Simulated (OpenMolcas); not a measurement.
**SOS-MP2/def2-SVPD (RICD fitting, core potential) run of SiBiH5 (BiH2(SiH3))**

What is the energy change on altering one bond length of SiBiH5 (BiH2(SiH3)) at SOS-MP2/def2-SVPD (RICD fitting, core potential)? 

The results are computed with OpenMolcas 26.06.

2 further runs of the same task are left out: 1 that didn't finish, 1 set aside as unsound or not needed.

**1. The system as given**

The species is SiBiH5 (7 atoms), meant as a singlet with charge 0. SMILES: `[H][Bi]([H])[SiH3]`. The shape comes from GFN2-xTB, which is rough for such elements, and wasn't checked as a minimum.

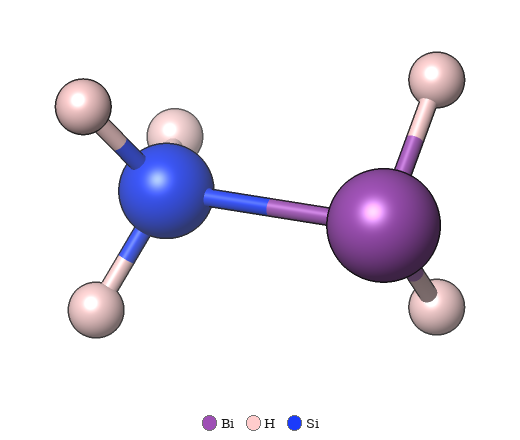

The structure, seen from a chosen angle (bismuth purple, hydrogen pink, silicon blue).

**2. A single-point energy at SOS-MP2/def2-SVPD (RICD fitting, core potential)**

Input file job.input:

```
* BiH5Si SOS-MP2

&GATEWAY
  BasLib
  $CurrDir
  BasisSet
  Bi.def2-SVPD....
  Bi1 0.630860 1.148570 1.199360 angstrom
  End of Basis
  BasisSet
  H.def2-SVPD....
  H2 2.045060 1.031210 0.120120 angstrom
  H3 -0.113720 2.292480 0.050760 angstrom
  H5 -0.480710 -0.598330 -1.585060 angstrom
  H6 -1.848520 -1.019590 0.263940 angstrom
  H7 0.226800 -2.062070 0.092840 angstrom
  End of Basis
  BasisSet
  Si.def2-SVPD....
  Si4 -0.459770 -0.792270 -0.141960 angstrom
  End of Basis
  RICD

&SEWARD

&SCF
  PrOrbitals
  1

&MBPT2
  SOSMP2
  Frozen
  9
```

The basis set def2-SVPD is read from a file made from the Basis Set Exchange's data (not shown).

On the command line:

```
$ export MOLCAS_MEM=1860
$ pymolcas job.input > job.log
```

Log:

```text
--- Start Module: gateway ---
[...]
--- Stop Module: gateway /rc=_RC_ALL_IS_WELL_ ---
[...]
      Basis functions           96
[...]
--- Start Module: scf ---
[...]
       Convergence after  10 Iterations
[...]
::    Total SCF energy                               -505.2739480719
[...]
      Total spin, S                                     0.0000000000
[...]
      Total electronic charge=   42.000000
      Total            charge=   -0.000000
[...]
      Dipole Moment (debye):
      Origin of the operator (angstrom)=    0.4909    0.8988    1.0149
                   X=  1.3879E-02               Y=  8.9505E-02               Z=  9.2269E-01           Total=  9.2713E-01
      Quadrupole Moment (debye*angstrom):
[...]
--- Stop Module: scf /rc=_RC_ALL_IS_WELL_ ---
[...]
--- Start Module: mbpt2 ---
[...]
WARNING!
Default frozen orbitals as non valence orbitals is overwritten by user input.
Default values:   2
[...]
::    Total MBPT2 energy                             -505.5316662277
[...]
--- Stop Module: mbpt2 /rc=_RC_ALL_IS_WELL_ ---
[...]
```

Wall time 3.6 s (1 thread of Arm Neoverse V2, shared host).

**3. The distorted shape, same level**

Input file job.input:

```
&GATEWAY
  BasLib=$CurrDir
  BasisSet
  Bi.def2-SVPD....
  Bi1 1.375461 0.004628 2.347992 angstrom
  End of Basis
  BasisSet
  H.def2-SVPD....
  H2 2.789661 -0.112732 1.268752 angstrom
  H3 -0.113720 2.292480 0.050760 angstrom
  H5 0.263891 -1.742272 -0.436428 angstrom
  H6 -1.103919 -2.163532 1.412572 angstrom
  H7 0.971401 -3.206012 1.241472 angstrom
  End of Basis
  BasisSet
  Si.def2-SVPD....
  Si4 0.284831 -1.936212 1.006672 angstrom
  End of Basis
  RICD

&SEWARD

&SCF
  PrOrbitals=1

&MBPT2
  SOSMP2
  Frozen=9
```

The basis set def2-SVPD is read from a file made from the Basis Set Exchange's data (not shown).

On the command line:

```
$ export MOLCAS_MEM=1860
$ pymolcas job.input > job.log
```

Log:

```text
--- Start Module: gateway ---
[...]
--- Stop Module: gateway /rc=_RC_ALL_IS_WELL_ ---
[...]
      Basis functions           96
[...]
--- Start Module: scf ---
[...]
       Convergence after  13 Iterations
[...]
::    Total SCF energy                               -505.1259215676
[...]
      Total spin, S                                     0.0000000000
[...]
      Total electronic charge=   42.000000
      Total            charge=   -0.000000
[...]
      Dipole Moment (debye):
      Origin of the operator (angstrom)=    1.2324   -0.2404    2.1588
                   X=  1.7314E+00               Y= -3.1743E+00               Z=  3.2429E+00           Total=  4.8570E+00
      Quadrupole Moment (debye*angstrom):
[...]
--- Stop Module: scf /rc=_RC_ALL_IS_WELL_ ---
[...]
--- Start Module: mbpt2 ---
[...]
WARNING!
Default frozen orbitals as non valence orbitals is overwritten by user input.
Default values:   2
[...]
::    Total MBPT2 energy                             -505.4125866960
[...]
--- Stop Module: mbpt2 /rc=_RC_ALL_IS_WELL_ ---
[...]
```

Run time: 3.9 s. Hardware: 1 thread of Arm Neoverse V2, shared host.

**4. What came out**

Level: SOS-MP2/def2-SVPD (RICD fitting, core potential), 9 core orbitals frozen.

```
                                                          quantity          value
                                         first shape: total energy  -505.53167 Eh
                   first shape: dipole moment (mean-field density)         0.93 D
                  first shape: HOMO energy (Hartree–Fock orbitals)       -9.48 eV
                  first shape: LUMO energy (Hartree–Fock orbitals)        1.80 eV
                first shape: HOMO–LUMO gap (Hartree–Fock orbitals)       11.28 eV
          first shape: correlation energy (9 core orbitals frozen)     -257.7 mEh
                                     distorted shape: total energy  -505.41259 Eh
               distorted shape: dipole moment (mean-field density)         4.86 D
              distorted shape: HOMO energy (Hartree–Fock orbitals)       -7.41 eV
              distorted shape: LUMO energy (Hartree–Fock orbitals)       -1.62 eV
            distorted shape: HOMO–LUMO gap (Hartree–Fock orbitals)        5.80 eV
      distorted shape: correlation energy (9 core orbitals frozen)     -286.7 mEh
energy change with the Bi1–H3 bond stretched from 1.784 to 3.568 Å       3.240 eV
```

One bond (distorted shape) is far stretched, which a spin-restricted single reference describes badly; perturbation theory on it can break down and give far too much correlation. With the Bi1–H3 bond stretched from 1.784 to 3.568 Å the energy rises by 3.24 eV (75 kcal/mol). The first shape isn't relaxed at this level, so the change isn't measured from a minimum. A restricted reference can't describe the breaking bond well at this length. Mulliken charges (first shape) of the mean-field density run from -0.09 on Si4 to +0.19 on Bi1; in a basis this large or diffuse they mean little. Mulliken charges (distorted shape) of the mean-field density run from -0.21 on H3 to +0.38 on Bi1; in a basis this large or diffuse they mean little.
